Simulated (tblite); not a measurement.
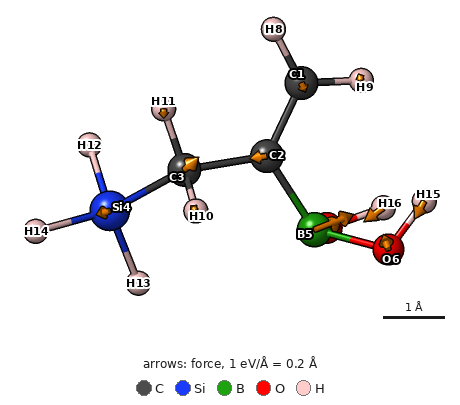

Starting geometry of C$_{3}$H$_{9}$BO$_{2}$Si with the computed forces as orange arrows. A ball-and-stick model, seen at a tilt.

All numbers below come from tblite 0.8.0, GFN2-xTB geometry optimisation, gas phase. 

### What follows when this structure is relaxed?

It isn't relaxed: the largest force vector, on the B atom, is 4.07 eV/Å. The final displacements have little in common with the starting forces (cosine between the two patterns 0.28). The largest move after the best rigid fit is that of an H atom, 1.95 Å. Largest moves by element: H 1.95 Å, O 1.37 Å, C 0.51 Å, B 0.44 Å, Si 0.40 Å. Near-neighbour distances that change, for instance: O–Si 3.888 → 2.723 Å, B–O 1.491 → 1.351 Å, B–O 1.466 → 1.360 Å, C–Si 1.845 → 1.913 Å. Bond angles that change, for instance: C–B–O 113.2° → 125.4°, B–O–H 105.2° → 115.5°, B–O–H 106.9° → 115.7°. Among other motions, groups turn about C–Si by about 50°. Over 180 geometry steps the energy falls by 2.133 eV. Cost: 1.2 s on 1 thread of Arm Neoverse V1, with other jobs on the host.
